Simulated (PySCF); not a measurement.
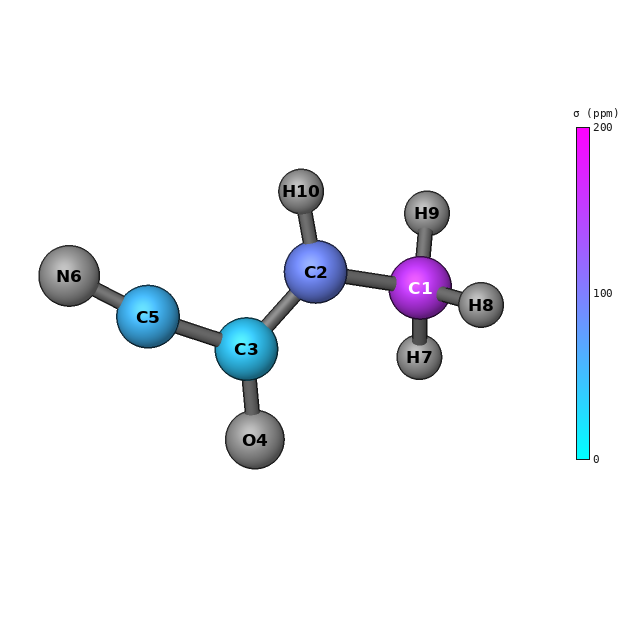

Atoms are coloured by their isotropic NMR shieldings (C only, the others grey). The species has charge −1 and is a spin singlet. Geometry: a distorted geometry made from a computed GFN2-xTB structure, not a minimum. Level of theory: GIAO PBE0/pcSseg-1 NMR shielding, non-relativistic, gas phase (PySCF 2.14.0).

Which C atom is the most shielded (lowest chemical shift)?

C1 (156.0 ppm).

Which C atom is the least shielded (highest chemical shift)?

C3 (40.4 ppm).

How wide is the range of C shifts?

115.6 ppm.

List the isotropic NMR shieldings of the C atoms.

```tsv
atom	σ (ppm)
C1	156.0
C2	90.2
C3	40.4
C5	52.7
```

The PBE0/pcSseg-1 NMR shielding run behind this (10 atoms in its input) took 14 s of wall time on one thread (processor not recorded).
